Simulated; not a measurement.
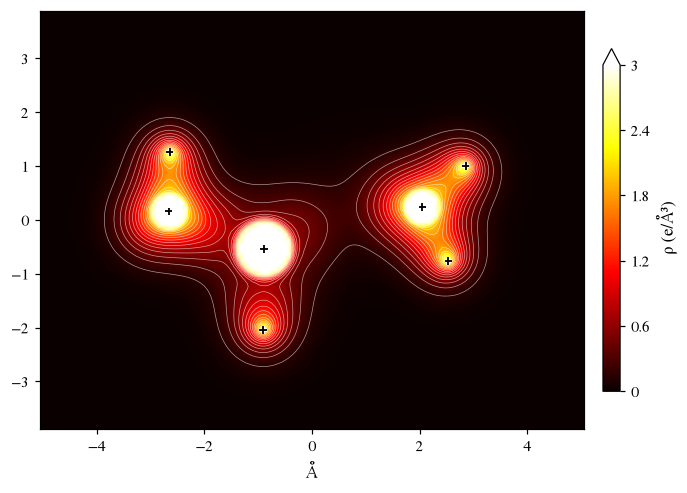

The electron density on a plane through atoms (crosses mark nuclei in the plane).

Theory: isolated molecule in a Gaussian basis; Kohn-Sham density functional theory, functional PBE0.

Candidates:
A. C2H4FGe (charge +1)
B. C2H2Al2B (charge −1)
C. C2H10Si3

Q: Which system is this?

A: Candidate C: C2H10Si3 on the plane of atoms H12, C2 and H13, which holds C, Si and H. C–Si (1.90 Å): ρ is about 0.9 e/Å³ halfway. C–H (1.11 Å): the density is about 1.8 e/Å³ at the midpoint.

Timing: 3 timed runs behind this (inputs of 7 to 15 atoms) took 6 to 15 s of wall time each, on 2 threads of Arm Neoverse N1 or Arm Neoverse V1. The hosts were shared, so the times are rough. The program was a development build.
